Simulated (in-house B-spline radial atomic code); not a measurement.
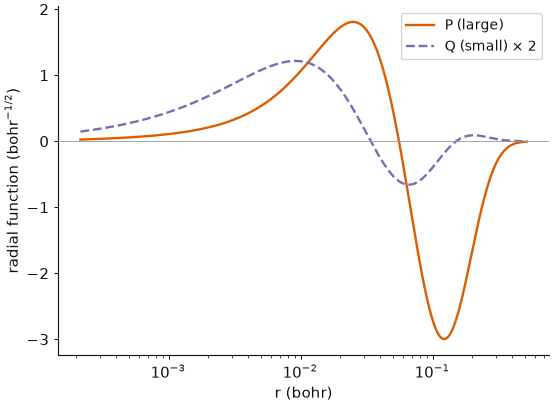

The neptunium ion Np⁶⁸⁺ in the configuration [Ar] 3d7 (open shells shared over both j by 2j + 1). Method: Dirac-Hartree-Fock, average of configuration, Fermi nucleus, basis-set limit; computed with an in-house B-spline radial code.

The plot shows the large and small radial components of one occupied spinor.

Question: Which spinor (n, l, j) is it?

Answer: It is 3p1/2. The spinor has κ = 1: the large component has l = 1 and 1 radial node (r = 0.0557 bohr), the small one has l = 0. The small component carries 1.1 % of the norm; ⟨r⟩ = 0.131 bohr and the eigenvalue is −9851 eV. The nodes of P give n − l − 1 and its extent picks the shell; Q has as many nodes as P for κ < 0 and one more for κ > 0.

Cost: a run of the calculation behind this took 0.34 s of wall time on one thread (processor not recorded).
